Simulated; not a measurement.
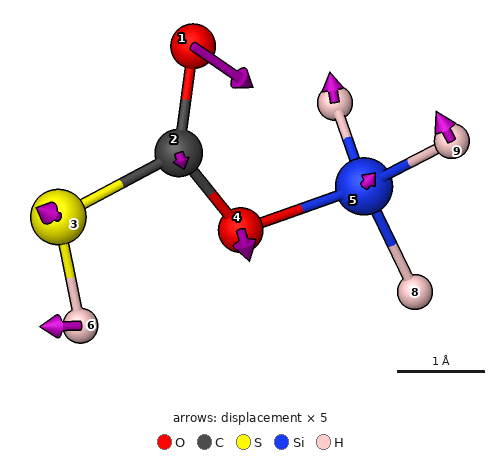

A relaxation of CH$_{4}$O$_{2}$SSi (coarse preliminary run). The starting structure is drawn; purple arrows show the displacements, magnified 5 times. The two geometries are superimposed by the best rigid fit.

Style: ball-and-stick. Shown at a tilt.

The start comes from a force field.

Method: RKS PBE-D4/def2-SVP. (force threshold 0.03 eV/Å; at most 200 steps)

Question: Which element moves most?

Answer: Oxygen: up to 0.20 Å, against 0.11 Å for hydrogen.

Question: Describe the change and its energy.

Answer: Over 7 accepted moves (8 points after the start) the energy falls by 0.270 eV. The largest force component goes from 3.6 to 0.016 eV/Å. The line search rejected the trial step at point 6 of the run, counted from 0. The largest move after the best rigid fit is that of an O atom, 0.20 Å. By element the largest moves are O 0.20 Å, H 0.11 Å, S 0.08 Å, Si 0.05 Å, C 0.04 Å. Some distances before and after: C–S 1.733 → 1.788 Å, H–Si 1.453 → 1.497 Å, C–O 1.255 → 1.214 Å, C–O 1.313 → 1.351 Å. Among the angles between lasting bonds that change: O–C–O 131.2° → 124.2°, O–Si–H 106.7° → 101.8°, O–C–S 118.1° → 122.6°.

Time and hardware: a run of the calculation behind this (9 atoms in its input) took 8.5 s on 4 threads of Arm Neoverse V2. The host was shared with other jobs. The program was a development build.
